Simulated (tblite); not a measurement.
**TiNH2F3 (SMILES [NH2][Ti]([F])([F])[F]): GFN1-xTB**

What is the energy change on altering one bond length of TiNH2F3 at GFN1-xTB? 

The calculation is run with tblite 0.8.0.

6 further runs of the same task are left out: 6 set aside as unsound or not needed.

## 1. The structure to begin with

The species is TiNH2F3 (7 atoms), meant as a singlet with charge 0. As SMILES, `[NH2][Ti]([F])([F])[F]`. Geometry: relaxed at PBE0-D4/def2-TZVP.

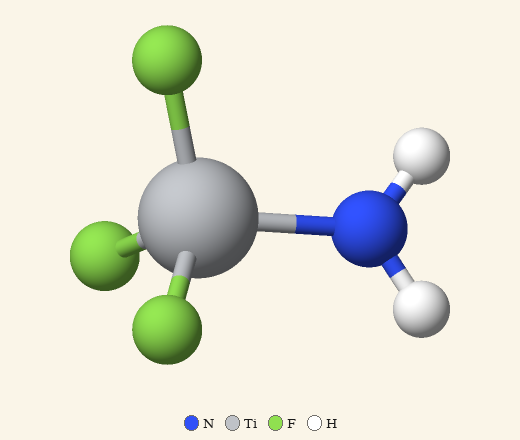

The structure, seen from a chosen angle (nitrogen blue, titanium light grey, fluorine green, hydrogen white).

## 2. Energy and gradient at GFN1-xTB

Contents of input.xyz:

```xyz
7
start geometry
N     -0.612600     0.873900     0.337800
Ti     0.424800    -0.560700    -0.211700
F      0.934000    -1.421800     1.226000
F     -0.526700    -1.653600    -1.211600
F      1.735700     0.076100    -1.184100
H     -0.731800     1.728800    -0.188400
H     -1.162200     0.889200     1.186200
```

Contents of xtb_job.py:

```python
# GFN1-xTB energy and gradient
import json
import numpy as np
from tblite.interface import Calculator
from tblite.interface import symbols_to_numbers

symbols = list(map(str, np.loadtxt("input.xyz", skiprows=2, usecols=0, dtype=str, ndmin=1)))
numbers = np.array(symbols_to_numbers(symbols))
positions = np.loadtxt("input.xyz", skiprows=2, usecols=(1, 2, 3), ndmin=2) / 0.529177210903

xtb = Calculator("GFN1-xTB", numbers, positions, charge=0, uhf=0)
xtb.set("verbosity", 0)
result = xtb.singlepoint()

print(f"Energy: {result.get('energy'):.8f} Eh")
eps = np.atleast_2d(result.get("orbital-energies")) * 27.211386
occ = np.atleast_2d(result.get("orbital-occupations"))
filled = occ.sum(axis=0) if eps.shape[0] == 1 else occ[0]
homo = np.nonzero(filled > 0.5)[0].max()
print(f"HOMO {eps[0, homo]:.4f} eV")
if homo + 1 < eps.shape[1]:
    print(f"LUMO {eps[0, homo + 1]:.4f} eV, gap {eps[0, homo + 1] - eps[0, homo]:.4f} eV")
mu = result.get("dipole") * 2.541746
print(f"|mu|: {np.linalg.norm(mu):.4f} D, components " + " ".join(f"{c:.4f}" for c in mu))
q = result.get("charges")
g = result.get("gradient")
print("atom     charge      dE/dx        dE/dy        dE/dz   (Eh/bohr)")
for i, s in enumerate(symbols):
    print(f"{s:<2}{i + 1:<3} {q[i]:9.4f} {g[i, 0]:12.7f} {g[i, 1]:12.7f} {g[i, 2]:12.7f}")
print(f"gradient norm {np.linalg.norm(g):.6f} Eh/bohr")
out = {k: np.asarray(result.get(k)).tolist() for k in ("energy", "gradient", "charges", "dipole", "orbital-energies", "orbital-occupations")}
out.update(symbols=symbols, positions=(positions * 0.529177210903).tolist())
json.dump(out, open("results.json", "w"))
```

The run is started by

```sh
python xtb_job.py
```

What it wrote:

```text
Energy: -21.11485089 Eh
HOMO -12.6128 eV
LUMO -10.3160 eV, gap 2.2968 eV
|mu|: 4.1292 D, components -2.2045 3.2410 1.2985
atom     charge      dE/dx        dE/dy        dE/dz   (Eh/bohr)
N 1     -0.5166   -0.0135701    0.0187401    0.0071295
Ti2      0.9903   -0.0047394    0.0072058    0.0029534
F 3     -0.3284    0.0069857   -0.0119625    0.0199230
F 4     -0.3305   -0.0127525   -0.0147066   -0.0134407
F 5     -0.3285    0.0181209    0.0088204   -0.0135366
H 6      0.2569    0.0035883   -0.0028648   -0.0034591
H 7      0.2569    0.0023671   -0.0052324    0.0004306
gradient norm 0.049732 Eh/bohr
```

It took 0.18 s on 1 thread of Intel Xeon Platinum 8259CL at 2.50GHz (Skylake/Cascade Lake), shared host.

## 3. The distorted shape: the energy at GFN1-xTB

Contents of calc.py:

```python
"""GFN1-xTB single point with ASE"""
import json
import numpy as np
from ase.io.zmatrix import parse_zmatrix
from tblite.ase import TBLite
from ase.units import kcal, mol as mol_
from ase.units import Debye

mol = parse_zmatrix("""
N
Ti 1 3.337
F 2 1.751502 1 107.44892
F 2 1.760563 3 108.54926 1 -119.23453
F 2 1.752009 3 114.62955 4 -121.27246
H 1 1.010915 2 124.48293 3 154.12596
H 1 1.010978 6 111.09486 2 -177.78259
""")
start = mol.get_positions()

mol.calc = TBLite(method="GFN1-xTB")
print(f"E: {mol.get_potential_energy() / (kcal / mol_):.6f} kcal/mol")
print(f"Dipole: {np.linalg.norm(mol.get_dipole_moment()) / Debye:.4f} D")
print("Charges:", np.round(mol.get_charges(), 4))
json.dump(dict(energy=mol.get_potential_energy(), forces=mol.get_forces().tolist(), dipole=mol.get_dipole_moment().tolist(), charges=mol.get_charges().tolist(),
               symbols=mol.get_chemical_symbols(), start=start.tolist(), final=mol.positions.tolist()), open("results.json", "w"))
```

The run is started by

```sh
python calc.py
```

What it wrote:

```text
------------------------------------------------------------
  cycle        total energy    energy error   density error
------------------------------------------------------------
      1     -18.56276216450  -1.8616096E+01   9.5984799E-01
      2     -22.38638014848  -3.8236180E+00   2.2194819E+00
      3     -19.86432935226   2.5220508E+00   6.8207063E-01
      4     -20.39249316247  -5.2816381E-01   4.5911250E-01
      5     -20.54689712253  -1.5440396E-01   3.4779814E-01
      6     -20.82202241795  -2.7512530E-01   2.7306517E-01
      7     -19.09817906268   1.7238434E+00   9.4457780E-01
      8     -19.69117536743  -5.9299630E-01   7.5549617E-01
      9     -20.44264676027  -7.5147139E-01   4.7561018E-01
     10     -20.44172839145   9.1836883E-04   4.5811950E-01
     11     -20.47990304122  -3.8174650E-02   4.4106123E-01
     12     -20.82472647438  -3.4482343E-01   2.8649224E-01
     13     -20.81713129847   7.5951759E-03   2.7092072E-01
     14     -20.57231233983   2.4481896E-01   4.2566522E-01
     15     -20.83354183875  -2.6122950E-01   2.6041811E-01
     16     -20.96195917662  -1.2841734E-01   9.8472715E-02
     17     -20.97925622242  -1.7297046E-02   4.6363552E-02
     18     -20.96632506802   1.2931154E-02   8.8563356E-02
     19     -20.89971798737   6.6607081E-02   1.8426067E-01
     20     -20.58200359946   3.1771439E-01   4.2339892E-01
     21     -20.85899396025  -2.7699036E-01   2.3173942E-01
     22     -20.97739914193  -1.1840518E-01   5.7833880E-02
     23     -20.95355773646   2.3841405E-02   1.1090936E-01
     24     -20.84211469305   1.1144304E-01   2.4741700E-01
     25     -20.88250738144  -4.0392688E-02   2.0430646E-01
     26     -20.90585667082  -2.3349289E-02   1.8192802E-01
     27     -20.88635057646   1.9506094E-02   1.9903558E-01
     28     -20.88669630100  -3.4572454E-04   2.0332595E-01
     29     -20.88743853869  -7.4223769E-04   1.9813655E-01
     30     -20.93119231348  -4.3753775E-02   1.4957353E-01
     31     -20.89857976683   3.2612547E-02   1.8569483E-01
     32     -20.90899974836  -1.0419982E-02   1.7866193E-01
     33     -20.90133747999   7.6622684E-03   1.8305115E-01
     34     -20.93912247954  -3.7785000E-02   1.3835145E-01
     35     -20.91516689077   2.3955589E-02   1.6695614E-01
     36     -20.93280468474  -1.7637794E-02   1.4790204E-01
     37     -20.92242790393   1.0376781E-02   1.5827083E-01
     38     -20.94798945383  -2.5561550E-02   1.2440490E-01
     39     -20.93645485097   1.1534603E-02   1.3950200E-01
     40     -20.95446800753  -1.8013157E-02   1.1300382E-01
     41     -20.94840507135   6.0629362E-03   1.2134985E-01
     42     -20.96403456492  -1.5629494E-02   9.3628846E-02
     43     -20.96095167788   3.0828870E-03   9.8628662E-02
     44     -20.97210849616  -1.1156818E-02   7.3475125E-02
     45     -20.97137567859   7.3281757E-04   7.4542543E-02
     46     -20.97841804558  -7.0423670E-03   5.2693561E-02
     47     -20.97873693299  -3.1888741E-04   5.0934792E-02
     48     -20.98237135821  -3.6344252E-03   3.3763251E-02
     49     -20.98280364300  -4.3228480E-04   3.0802086E-02
     50     -20.98426795936  -1.4643164E-03   1.8899609E-02
     51     -20.98448498219  -2.1702283E-04   1.6286986E-02
     52     -20.98493445457  -4.4947238E-04   9.0915297E-03
     53     -20.98499558748  -6.1132901E-05   7.5520433E-03
     54     -20.98510174678  -1.0615930E-04   3.7135902E-03
     55     -20.98511132098  -9.5742040E-06   3.1238035E-03
     56     -20.98513136163  -2.0040648E-05   1.2612804E-03
     57     -20.98513201944  -6.5781056E-07   1.1406160E-03
     58     -20.98513510299  -3.0835538E-06   2.1193668E-04
     59     -20.98513500336   9.9628426E-08   2.8880091E-04
     60     -20.98513514488  -1.4151533E-07   1.6124105E-04
     61     -20.98513519780  -5.2921500E-08   6.8315173E-05
     62     -20.98513520933  -1.1532624E-08   2.7160394E-06
------------------------------------------------------------

 total:                                   0.021 sec
E: -13168.371155 kcal/mol
Dipole: 3.2538 D
Charges: [-0.4826  0.9691 -0.3044 -0.3026 -0.3043  0.2124  0.2124]
```

It took 0.79 s on 1 thread of Intel Xeon Platinum 8259CL at 2.50GHz (Skylake/Cascade Lake), shared host.

## 4. Results

Level: GFN1-xTB.

| quantity | value |
| --- | --- |
| first shape: total energy | -21.11485 Eh |
| first shape: dipole moment | 4.13 D |
| first shape: HOMO energy | -12.61 eV |
| first shape: LUMO energy | -10.32 eV |
| first shape: HOMO–LUMO gap | 2.30 eV |
| first shape: largest force on an atom | 1.248 eV/Å |
| distorted shape: total energy | -20.98514 Eh |
| distorted shape: dipole moment | 3.25 D |
| distorted shape: largest force on an atom | 1.383 eV/Å |
| energy change with the N1–Ti2 bond stretched from 1.854 to 3.337 Å | 3.530 eV |

With the N1–Ti2 bond stretched from 1.854 to 3.337 Å the energy rises by 3.53 eV (341 kJ/mol). The first shape isn't relaxed at this level, so the change isn't measured from a minimum. The largest force (first shape) is 1.25 eV/Å: the shape isn't a stationary point for this species at this level. Mulliken charges (first shape) run from -0.52 on N1 to +0.99 on Ti2.
